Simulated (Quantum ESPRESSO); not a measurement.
# 2H-WTe2, 1 layer: a series in biaxial strain, part 2 of 7

Aim: how the results for 2H-WTe2, 1 layer change with biaxial strain.

Quantum ESPRESSO 7.5; plane-wave DFT, PBE, GBRV ultrasoft pseudopotentials.

So far. Step 2 (Variable-cell relaxation of the reference):  The last row is no step: it is a fresh SCF in the final cell with a new plane-wave basis, -1 meV from the row before.

## (3) Relaxing the ions, -4 %

m0.relax.in reads:

```
&control
  prefix = 'm0.relax'
  outdir = './out'
  pseudo_dir = './pseudo'
  nstep = 40
  forc_conv_thr = 0.0003
  calculation = 'relax'
  tstress = .true.
/
&system
  ibrav = 0
  nat = 3
  ntyp = 2
  ecutwfc = 50
  ecutrho = 250
  occupations = 'smearing'
  smearing = 'fd'
  degauss = 0.002
/
&electrons
  conv_thr = 1e-09
  mixing_beta = 0.4
  electron_maxstep = 120
  mixing_mode = 'plain'
/
&ions
/
ATOMIC_SPECIES
  Te  127.6000  te_pbe_v1.uspp.F.UPF
  W   183.8400  w_pbe_v1.2.uspp.F.UPF
CELL_PARAMETERS angstrom
  3.42456672000000 0.00000000000000 0.00000000000000
  -1.71228336000000 2.96576177664000 0.00000000000000
  0.00000000000000 0.00000000000000 18.98363184400000
ATOMIC_POSITIONS crystal
  Te  0.333333333300 0.666666666700 0.404200749900
  W   0.000000000000 0.000000000000 0.500000000000
  Te  0.333333333300 0.666666666700 0.595799250100
K_POINTS automatic
  12 12 1 0 0 0
```

The run is started by

```sh
> OMP_NUM_THREADS=1 mpirun -n 4 pw.x -nk 4 -in m0.relax.in > m0.relax.out
```

What it wrote:

```text
[banner, memory and clock lines left out]
Program PWSCF v.7.5 starts
[citation notice left out]

[...]
Message from routine setup:
[...]
bravais-lattice index     =            0
     lattice parameter (alat)  =       6.4715  a.u.
     unit-cell volume          =    1301.1213 (a.u.)^3
     number of atoms/cell      =            3
     number of atomic types    =            2
     number of electrons       =        26.00
     number of Kohn-Sham states=           17
     kinetic-energy cutoff     =      50.0000  Ry
     charge density cutoff     =     250.0000  Ry
     scf convergence threshold =      1.0E-09
     mixing beta               =       0.4000
     number of iterations used =            8  plain     mixing
     energy convergence thresh.=      1.0E-04
     force convergence thresh. =      3.0E-04
     Exchange-correlation= SLA  PW   PBE  PBE
                           (   1   4   3   4   0   0   0)
     nstep                     =           40

[...]
PseudoPot. # 1 for Te read from file:
     ./pseudo/te_pbe_v1.uspp.F.UPF
     Pseudo is Ultrasoft + core correction, Zval =  6.0
     Generated by new atomic code, or converted to UPF format
     Using radial grid of  891 points,  5 beta functions with:
                l(1) =   0
                l(2) =   0
                l(3) =   1
                l(4) =   1
                l(5) =   2
     Q(r) pseudized with  6 coefficients,  rinner =    1.800   1.800   1.800
                                                       1.800   1.800

     PseudoPot. # 2 for W  read from file:
     ./pseudo/w_pbe_v1.2.uspp.F.UPF
     Pseudo is Ultrasoft + core correction, Zval = 14.0
     Generated by new atomic code, or converted to UPF format
     Using radial grid of  923 points,  8 beta functions with:
                l(1) =   0
                l(2) =   0
                l(3) =   0
                l(4) =   1
                l(5) =   1
                l(6) =   2
                l(7) =   2
                l(8) =   3
     Q(r) pseudized with  6 coefficients,  rinner =    1.350   1.350   1.350
                                                       1.350   1.350   1.350
                                                       1.350

     atomic species   valence    mass     pseudopotential
     Te                6.00   127.60000     Te( 1.00)
     W                14.00   183.84000     W ( 1.00)

     12 Sym. Ops. (no inversion) found

[...]
number of k points=    19  Fermi-Dirac smearing, width (Ry)=  0.0020
[...]
Dense  grid:    86785 G-vectors     FFT dimensions: (  36,  36, 192)

     Smooth grid:    62303 G-vectors     FFT dimensions: (  30,  30, 162)

     Initial potential from superposition of free atoms

     starting charge      25.8992, renormalised to      26.0000

     negative rho (up, down):  6.278E-02 0.000E+00
     Starting wfcs are   21 randomized atomic wfcs

     per-process dynamical memory:    73.2 Mb

     Self-consistent Calculation

     iteration #  1     ecut=    50.00 Ry     beta= 0.40
     Davidson diagonalization with overlap
     ethr =  1.00E-02,  avg # of iterations =  2.1

     Threshold (ethr) on eigenvalues was too large:
     Diagonalizing with lowered threshold

     Davidson diagonalization with overlap
     ethr =  7.78E-04,  avg # of iterations =  1.1

     negative rho (up, down):  6.497E-02 0.000E+00

     total energy              =    -212.05551055 Ry
     estimated scf accuracy    <       0.21498728 Ry

     iteration #  2     ecut=    50.00 Ry     beta= 0.40
[...]
negative rho (up, down):  6.508E-02 0.000E+00

[...]
total energy              =    -212.06863349 Ry
     estimated scf accuracy    <       0.53724663 Ry

     iteration #  3     ecut=    50.00 Ry     beta= 0.40
[...]
negative rho (up, down):  6.718E-02 0.000E+00

[...]
total energy              =    -212.13156024 Ry
     estimated scf accuracy    <       0.00778394 Ry

     iteration #  4     ecut=    50.00 Ry     beta= 0.40
[...]
negative rho (up, down):  6.744E-02 0.000E+00

[...]
total energy              =    -212.13254478 Ry
     estimated scf accuracy    <       0.00289980 Ry

     iteration #  5     ecut=    50.00 Ry     beta= 0.40
[...]
negative rho (up, down):  6.788E-02 0.000E+00

[...]
total energy              =    -212.13314405 Ry
     estimated scf accuracy    <       0.00182814 Ry

     iteration #  6     ecut=    50.00 Ry     beta= 0.40
[...]
negative rho (up, down):  6.782E-02 0.000E+00

[...]
total energy              =    -212.13343014 Ry
     estimated scf accuracy    <       0.00003977 Ry

[...]
iteration #  9     ecut=    50.00 Ry     beta= 0.40
[...]
negative rho (up, down):  6.765E-02 0.000E+00

[...]
total energy              =    -212.13344207 Ry
     estimated scf accuracy    <       0.00000018 Ry

     iteration # 10     ecut=    50.00 Ry     beta= 0.40
[...]
negative rho (up, down):  6.765E-02 0.000E+00

[...]
total energy              =    -212.13344207 Ry
     estimated scf accuracy    <       0.00000003 Ry

     iteration # 11     ecut=    50.00 Ry     beta= 0.40
[...]
negative rho (up, down):  6.765E-02 0.000E+00

[...]
total energy              =    -212.13344208 Ry
     estimated scf accuracy    <       0.00000001 Ry

     iteration # 12     ecut=    50.00 Ry     beta= 0.40
[...]
negative rho (up, down):  6.765E-02 0.000E+00

[...]
End of self-consistent calculation

          k = 0.0000 0.0000 0.0000 (  7791 PWs)   bands (ev):

   -72.6000 -36.8993 -36.7605 -36.7605 -12.3032 -11.0910  -4.7943  -1.1218
    -0.5062  -0.5062   0.4388   0.4922   0.4922   4.7393   4.7393   5.0194
     5.0194

          k = 0.0000 0.0962 0.0000 (  7785 PWs)   bands (ev):

   -72.5996 -36.8973 -36.7707 -36.7630 -12.1881 -11.0142  -4.6633  -1.2352
    -0.7974  -0.4083   0.3252   0.4371   0.4525   4.2944   4.3269   4.7781
     4.8647

[...]
the Fermi energy is     1.8363 ev

!    total energy              =    -212.13344209 Ry
     estimated scf accuracy    <          4.9E-10 Ry
     smearing contrib. (-TS)   =      -0.00000000 Ry
     internal energy E=F+TS    =    -212.13344209 Ry

     The total energy is F=E-TS. E is the sum of the following terms:
     one-electron contribution =    -830.85717930 Ry
     hartree contribution      =     416.63614324 Ry
     xc contribution           =     -70.34181594 Ry
     ewald contribution        =     272.42940991 Ry

     convergence has been achieved in  12 iterations

     negative rho (up, down):  6.765E-02 0.000E+00

     Forces acting on atoms (cartesian axes, Ry/au):

     atom    1 type  1   force =     0.00000000    0.00000000   -0.03696543
     atom    2 type  2   force =     0.00000000    0.00000000    0.00000000
     atom    3 type  1   force =    -0.00000000   -0.00000000    0.03696543

     Total force =     0.052277     Total SCF correction =     0.000053

     Computing stress (Cartesian axis) and pressure

     negative rho (up, down):  6.765E-02 0.000E+00
          total   stress  (Ry/bohr**3)                   (kbar)     P=       34.73
   0.00025832  -0.00000000   0.00000000           38.00       -0.00        0.00
   0.00000000   0.00025832   0.00000000            0.00       38.00        0.00
   0.00000000   0.00000000   0.00019159            0.00        0.00       28.18

     BFGS Geometry Optimization
     Energy error            =      2.7E-03 Ry
     Gradient error          =      3.7E-02 Ry/Bohr

     number of scf cycles    =   1
     number of bfgs steps    =   0

     energy             new  =    -212.1334420882 Ry

     new trust radius        =       0.0369654316 bohr
     new conv_thr            =       0.0000000010 Ry

ATOMIC_POSITIONS (crystal)
Te               0.3333333333        0.6666666667        0.4031703220
W                0.0000000000        0.0000000000        0.5000000000
Te               0.3333333333        0.6666666667        0.5968296780

[...]
NEW-OLD atomic charge density approx. for the potential

     negative rho (up, down):  6.769E-02 0.000E+00

     per-process dynamical memory:   117.7 Mb

[...]
!    total energy              =    -212.13570889 Ry
[...]
Total force =     0.034601     Total SCF correction =     0.000015
[...]
number of bfgs steps    =   1
[...]
energy             new  =    -212.1357088896 Ry
[...]
new trust radius        =       0.0406619747 bohr
[...]
!    total energy              =    -212.13716388 Ry
[...]
Total force =     0.016179     Total SCF correction =     0.000012
[...]
number of bfgs steps    =   2
[...]
energy             new  =    -212.1371638768 Ry
[...]
new trust radius        =       0.0357138120 bohr
[...]
!    total energy              =    -212.13759114 Ry
[...]
Total force =     0.000867     Total SCF correction =     0.000001
[...]
number of bfgs steps    =   3
[...]
energy             new  =    -212.1375911407 Ry
[...]
new trust radius        =       0.0020230959 bohr
[...]
Self-consistent Calculation

     iteration #  1     ecut=    50.00 Ry     beta= 0.40
     Davidson diagonalization with overlap
     ethr =  1.00E-06,  avg # of iterations =  2.0

     Threshold (ethr) on eigenvalues was too large:
     Diagonalizing with lowered threshold

     Davidson diagonalization with overlap
     ethr =  2.18E-09,  avg # of iterations =  4.2

     negative rho (up, down):  6.769E-02 0.000E+00

     total energy              =    -212.13759217 Ry
     estimated scf accuracy    <       0.00000072 Ry

[...]
iteration #  7     ecut=    50.00 Ry     beta= 0.40
[...]
negative rho (up, down):  6.769E-02 0.000E+00

[...]
End of self-consistent calculation

          k = 0.0000 0.0000 0.0000 (  7791 PWs)   bands (ev):

   -72.6092 -36.8883 -36.7315 -36.7315 -12.0886 -11.0487  -4.6724  -1.2282
    -0.2024  -0.2024   0.3752   0.7319   0.7319   4.7523   4.7523   4.9472
     4.9472

          k = 0.0000 0.0962 0.0000 (  7785 PWs)   bands (ev):

   -72.6088 -36.8864 -36.7413 -36.7339 -11.9752 -10.9687  -4.5399  -1.3001
    -0.4953  -0.1062   0.4025   0.5676   0.6286   4.2146   4.3215   4.7155
     4.8569

[...]
the Fermi energy is     1.8678 ev

!    total energy              =    -212.13759241 Ry
     estimated scf accuracy    <          2.0E-12 Ry
     smearing contrib. (-TS)   =      -0.00000000 Ry
     internal energy E=F+TS    =    -212.13759241 Ry

     The total energy is F=E-TS. E is the sum of the following terms:
     one-electron contribution =    -817.51374355 Ry
     hartree contribution      =     410.00069188 Ry
     xc contribution           =     -70.24787585 Ry
     ewald contribution        =     265.62333511 Ry

     convergence has been achieved in   7 iterations

     negative rho (up, down):  6.769E-02 0.000E+00

     Forces acting on atoms (cartesian axes, Ry/au):

     atom    1 type  1   force =     0.00000000   -0.00000000   -0.00001698
     atom    2 type  2   force =     0.00000000    0.00000000    0.00000000
     atom    3 type  1   force =     0.00000000    0.00000000    0.00001698

     Total force =     0.000024     Total SCF correction =     0.000003
     SCF correction compared to forces is large: reduce conv_thr to get better values

     Computing stress (Cartesian axis) and pressure

     negative rho (up, down):  6.769E-02 0.000E+00
          total   stress  (Ry/bohr**3)                   (kbar)     P=       17.12
   0.00017634  -0.00000000  -0.00000000           25.94       -0.00       -0.00
  -0.00000000   0.00017634   0.00000000           -0.00       25.94        0.00
   0.00000000  -0.00000000  -0.00000356            0.00       -0.00       -0.52

     Energy error            =      1.3E-06 Ry
     Gradient error          =      1.7E-05 Ry/Bohr

     bfgs converged in   5 scf cycles and   4 bfgs steps
     (criteria: energy <  1.0E-04 Ry, force <  3.0E-04 Ry/Bohr)

     End of BFGS Geometry Optimization

     Final energy             =    -212.1375924141 Ry

     File ./out/m0.relax.bfgs deleted, as requested
Begin final coordinates

ATOMIC_POSITIONS (crystal)
Te               0.3333333333        0.6666666667        0.4009849181
W               -0.0000000000       -0.0000000000        0.5000000000
Te               0.3333333333        0.6666666667        0.5990150819
End final coordinates

[...]
```

Run time: 85 s. Hardware: 4 MPI ranks of Arm Neoverse V1, shared host; peak memory 1 GiB.

Relaxation path:

```tsv
step	energy less that of the first step (eV)	largest force (eV/Å)
1	0.0000	0.9504
2	-0.0308	0.6291
3	-0.0506	0.2942
4	-0.0565	0.0158
5	-0.0565	0.0004
```

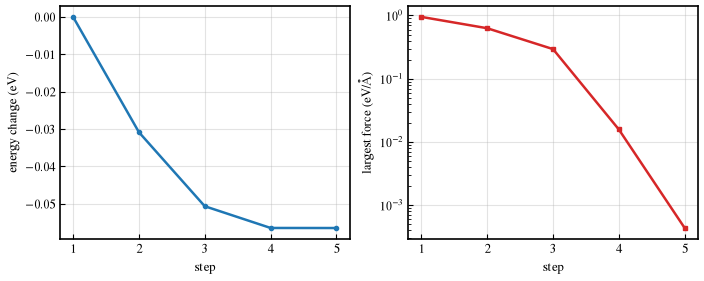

Energy and largest force along the relaxation.

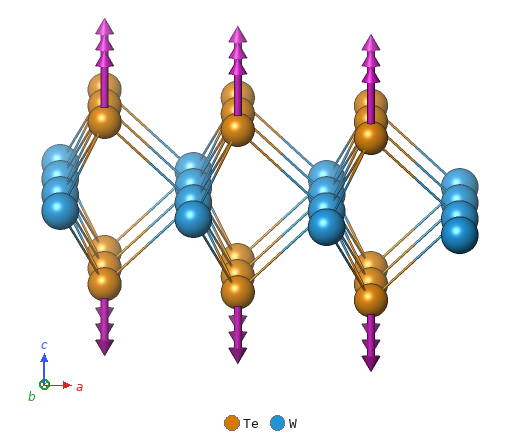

Displacements in the relaxation, exaggerated; the longest in the cell stands for 0.06 Å. Bonds to atoms that aren't drawn are left out. 3×3×1 cells are drawn. Some periodic images of atoms are drawn too.

The atoms that moved most (Å):

```tsv
atom	dx	dy	dz	length
Te3	0.000	0.000	0.061	0.061
Te1	0.000	0.000	-0.061	0.061
```

Final coordinates:

```xyz
3
Lattice="3.4246 0.0000 0.0000 -1.7123 2.9658 0.0000 0.0000 0.0000 18.9836" Properties=species:S:1:pos:R:3
Te    0.0000    1.9772    7.6122
W     0.0000    0.0000    9.4918
Te    0.0000    1.9772   11.3715
```

The relaxation lowers the energy by 19 meV an atom.

This step gave:

| Quantity | Value |
| --- | --- |
| free energy | -2886.2790 eV |
| Fermi energy | 1.868 eV |

## (4) SCF with pw.x, -4 %

The self-consistent run of this member.

m0.scf.in reads:

```
&control
  prefix = 'm0.scf'
  outdir = './out'
  pseudo_dir = './pseudo'
  calculation = 'scf'
  tprnfor = .true.
/
&system
  ibrav = 0
  nat = 3
  ntyp = 2
  ecutwfc = 40
  ecutrho = 200
  occupations = 'smearing'
  smearing = 'fd'
  degauss = 0.002
  nbnd = 17
/
&electrons
  conv_thr = 1e-09
  mixing_beta = 0.4
  electron_maxstep = 120
  mixing_mode = 'plain'
/
ATOMIC_SPECIES
  Te  127.6000  te_pbe_v1.uspp.F.UPF
  W   183.8400  w_pbe_v1.2.uspp.F.UPF
CELL_PARAMETERS angstrom
  3.42456672000000 0.00000000000000 0.00000000000000
  -1.71228336000000 2.96576177664000 0.00000000000000
  0.00000000000000 0.00000000000000 18.98363184400000
ATOMIC_POSITIONS crystal
  Te  0.333333333300 0.666666666700 0.400984918100
  W   0.000000000000 0.000000000000 0.500000000000
  Te  0.333333333300 0.666666666700 0.599015081900
K_POINTS automatic
  12 12 1 0 0 0
```

The run is started by

```sh
> OMP_NUM_THREADS=1 mpirun -n 4 pw.x -nk 4 -in m0.scf.in > m0.scf.out
```

What it wrote:

```text
[banner, memory and clock lines left out]
Program PWSCF v.7.5 starts
[citation notice left out]

[...]
Message from routine setup:
[...]
bravais-lattice index     =            0
     lattice parameter (alat)  =       6.4715  a.u.
     unit-cell volume          =    1301.1213 (a.u.)^3
     number of atoms/cell      =            3
     number of atomic types    =            2
     number of electrons       =        26.00
     number of Kohn-Sham states=           17
     kinetic-energy cutoff     =      40.0000  Ry
     charge density cutoff     =     200.0000  Ry
     scf convergence threshold =      1.0E-09
     mixing beta               =       0.4000
     number of iterations used =            8  plain     mixing
     Exchange-correlation= SLA  PW   PBE  PBE
                           (   1   4   3   4   0   0   0)

[...]
PseudoPot. # 1 for Te read from file:
     ./pseudo/te_pbe_v1.uspp.F.UPF
     Pseudo is Ultrasoft + core correction, Zval =  6.0
     Generated by new atomic code, or converted to UPF format
     Using radial grid of  891 points,  5 beta functions with:
                l(1) =   0
                l(2) =   0
                l(3) =   1
                l(4) =   1
                l(5) =   2
     Q(r) pseudized with  6 coefficients,  rinner =    1.800   1.800   1.800
                                                       1.800   1.800

     PseudoPot. # 2 for W  read from file:
     ./pseudo/w_pbe_v1.2.uspp.F.UPF
     Pseudo is Ultrasoft + core correction, Zval = 14.0
     Generated by new atomic code, or converted to UPF format
     Using radial grid of  923 points,  8 beta functions with:
                l(1) =   0
                l(2) =   0
                l(3) =   0
                l(4) =   1
                l(5) =   1
                l(6) =   2
                l(7) =   2
                l(8) =   3
     Q(r) pseudized with  6 coefficients,  rinner =    1.350   1.350   1.350
                                                       1.350   1.350   1.350
                                                       1.350

     atomic species   valence    mass     pseudopotential
     Te                6.00   127.60000     Te( 1.00)
     W                14.00   183.84000     W ( 1.00)

     12 Sym. Ops. (no inversion) found

[...]
number of k points=    19  Fermi-Dirac smearing, width (Ry)=  0.0020
[...]
Dense  grid:    62303 G-vectors     FFT dimensions: (  30,  30, 162)

     Smooth grid:    44371 G-vectors     FFT dimensions: (  27,  27, 150)

     Initial potential from superposition of free atoms

     starting charge      25.8992, renormalised to      26.0000

     negative rho (up, down):  6.602E-02 0.000E+00
     Starting wfcs are   21 randomized atomic wfcs

     per-process dynamical memory:    53.5 Mb

     Self-consistent Calculation

     iteration #  1     ecut=    40.00 Ry     beta= 0.40
     Davidson diagonalization with overlap
     ethr =  1.00E-02,  avg # of iterations =  2.1

     Threshold (ethr) on eigenvalues was too large:
     Diagonalizing with lowered threshold

     Davidson diagonalization with overlap
     ethr =  8.04E-04,  avg # of iterations =  1.0

     negative rho (up, down):  6.748E-02 0.000E+00

     total energy              =    -212.05053457 Ry
     estimated scf accuracy    <       0.22230846 Ry

     iteration #  2     ecut=    40.00 Ry     beta= 0.40
[...]
negative rho (up, down):  6.742E-02 0.000E+00

[...]
total energy              =    -212.05477498 Ry
     estimated scf accuracy    <       0.66924300 Ry

     iteration #  3     ecut=    40.00 Ry     beta= 0.40
[...]
negative rho (up, down):  6.877E-02 0.000E+00

[...]
total energy              =    -212.13045037 Ry
     estimated scf accuracy    <       0.00797828 Ry

     iteration #  4     ecut=    40.00 Ry     beta= 0.40
[...]
negative rho (up, down):  6.914E-02 0.000E+00

[...]
total energy              =    -212.13159340 Ry
     estimated scf accuracy    <       0.00279282 Ry

     iteration #  5     ecut=    40.00 Ry     beta= 0.40
[...]
negative rho (up, down):  6.942E-02 0.000E+00

[...]
total energy              =    -212.13210096 Ry
     estimated scf accuracy    <       0.00177965 Ry

     iteration #  6     ecut=    40.00 Ry     beta= 0.40
[...]
negative rho (up, down):  6.937E-02 0.000E+00

[...]
total energy              =    -212.13238995 Ry
     estimated scf accuracy    <       0.00008541 Ry

[...]
iteration #  9     ecut=    40.00 Ry     beta= 0.40
[...]
negative rho (up, down):  6.923E-02 0.000E+00

[...]
total energy              =    -212.13240752 Ry
     estimated scf accuracy    <       0.00000090 Ry

     iteration # 10     ecut=    40.00 Ry     beta= 0.40
[...]
negative rho (up, down):  6.923E-02 0.000E+00

[...]
total energy              =    -212.13240766 Ry
     estimated scf accuracy    <          6.2E-09 Ry

     iteration # 11     ecut=    40.00 Ry     beta= 0.40
[...]
negative rho (up, down):  6.923E-02 0.000E+00

[...]
total energy              =    -212.13240767 Ry
     estimated scf accuracy    <       0.00000002 Ry

     iteration # 12     ecut=    40.00 Ry     beta= 0.40
[...]
negative rho (up, down):  6.923E-02 0.000E+00

[...]
End of self-consistent calculation

          k = 0.0000 0.0000 0.0000 (  5605 PWs)   bands (ev):

   -72.6172 -36.8928 -36.7368 -36.7368 -12.0890 -11.0490  -4.6726  -1.2283
    -0.2035  -0.2035   0.3743   0.7315   0.7315   4.7520   4.7520   4.9467
     4.9467

          k = 0.0000 0.0962 0.0000 (  5605 PWs)   bands (ev):

   -72.6169 -36.8912 -36.7464 -36.7392 -11.9756 -10.9690  -4.5402  -1.3004
    -0.4962  -0.1073   0.4016   0.5671   0.6281   4.2126   4.3209   4.7150
     4.8566

[...]
the Fermi energy is     1.8671 ev

!    total energy              =    -212.13240768 Ry
     estimated scf accuracy    <          5.7E-11 Ry
     smearing contrib. (-TS)   =      -0.00000000 Ry
     internal energy E=F+TS    =    -212.13240768 Ry

     The total energy is F=E-TS. E is the sum of the following terms:
     one-electron contribution =    -817.49693312 Ry
     hartree contribution      =     409.98982062 Ry
     xc contribution           =     -70.24863018 Ry
     ewald contribution        =     265.62333500 Ry

     convergence has been achieved in  12 iterations

     negative rho (up, down):  6.923E-02 0.000E+00

     Forces acting on atoms (cartesian axes, Ry/au):

     atom    1 type  1   force =    -0.00000000   -0.00000000   -0.00015792
     atom    2 type  2   force =     0.00000000    0.00000000    0.00000000
     atom    3 type  1   force =    -0.00000000   -0.00000000    0.00015792

     Total force =     0.000223     Total SCF correction =     0.000003

[...]
```

The job ended after 18 s (4 MPI ranks; peak memory 0.72 GiB).

Read from the output:

- free energy: -2886.2084 eV
- Fermi energy: 1.867 eV
- valence top, on the run's zero: 1.321 eV
- conduction bottom, on the run's zero: 2.467 eV
- gap by band count: 1.146 eV

(Continued in part 3 of 7.)

[Logs are printed without paths, hosts, clocks, repeated set-up lines and the standing remarks that a program may print on its own settings, such as how far it seeks lower states.]

[Hosts, paths, dates, database ids (printed as entryN), source tags and the programs' standing remarks are cut or masked in the printed files.]

[Maps of the electrostatic potential energy from the unnamed code leave out the sawtooth potential of an applied field or a dipole correction, so their vacuum need not be flat; planar profiles and work functions include it.]
